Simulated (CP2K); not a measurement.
# Core excitations of acetylcyclopropane at the C K edge

Acetylcyclopropane (C₅H₈O) as a free molecule: its C 1s excitations, computed by linear-response time-dependent DFT in CP2K (PBE with 45 % exact exchange, aug-cc-pVDZ basis) at a relaxed geometry; the core level is corrected by the GW2X method. Each line is drawn as a Gaussian of 0.6 eV full width. Dashed lines mark the ionisation thresholds.

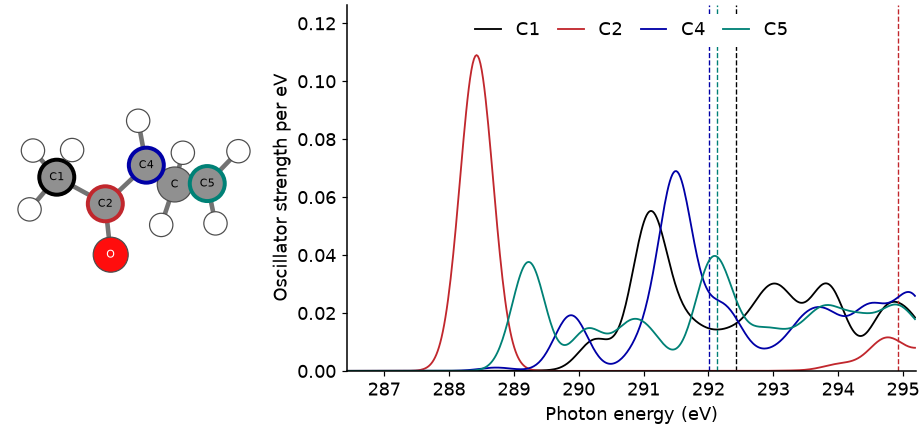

The first maxima lie at 288.4 eV for C2 (bonded to two C and O), 289.2 eV for C5 (bonded to two C and two H), 289.9 eV, a weak one, for C4 (bonded to three C and H) and 291.1 eV for C1 (bonded to C and three H). The level of C2 is the deepest: its ionisation energy, 294.9 eV, exceeds that of C4 by 2.9 eV. C5 stands for two atoms with the same bonds; the curves are for one atom. Against measured spectra such C 1s lines come out up to 2.5 eV too high, by how much varies from molecule to molecule. Vibrations aren't included. Above the threshold the continuum is cut into single lines by the finite basis, so their positions mean little.

Run time: 48 s on 2 threads of Arm Neoverse V1, shared host (CP2K, core-level spectrum, PBEh(45%), all-electron, C5H8O, 14 atoms, basis aug-cc-pVDZ).
